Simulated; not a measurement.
# Where in k electrons pass: Σ3(111) grain boundary in fcc Ni

Electrons pass Σ3(111) grain boundary in fcc Ni along the stacking direction (PBE). Each point is one wave vector in the plane, which is kept on the way through; each spin is counted by itself, at the Fermi level. The mesh has 28 × 28 points.

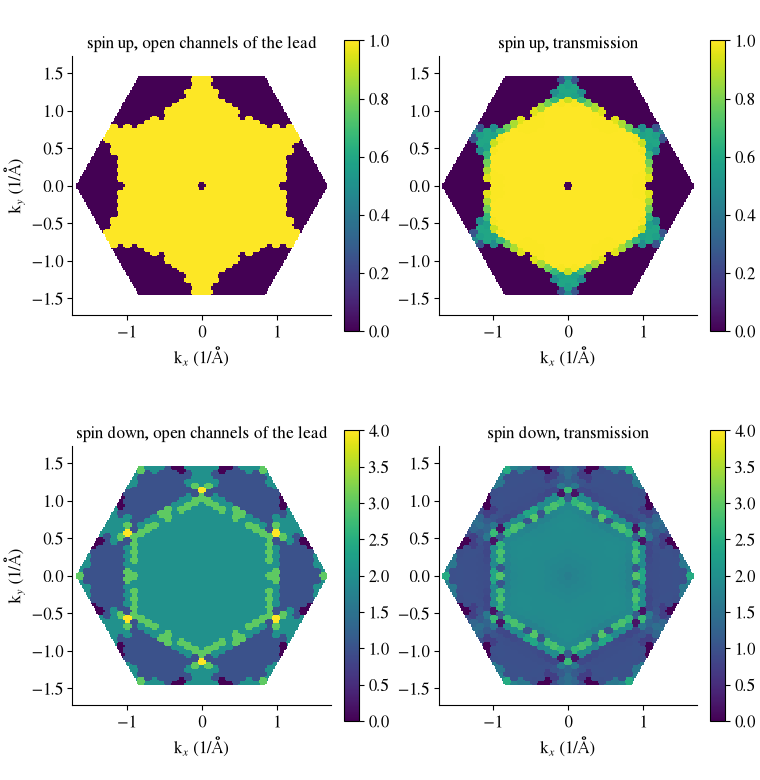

Averaged over the zone for spin up the lead offers 0.65 channels a cell and 0.59 passes, 92 %. Over 35 % of the zone the lead has no channel at this energy, so nothing can pass there. Averaged over the zone for spin down the lead offers 1.71 channels a cell and 1.5 pass, 86 %.

Unless a measurement is named, the values are calculated.

Cost of the run (SCF and transmission, PBE, spin-polarised, Ni, 22 atoms, k-mesh 12×12×1, cutoff 420 eV): 7 min of wall time on 8 threads of Arm Neoverse N1, shared host.
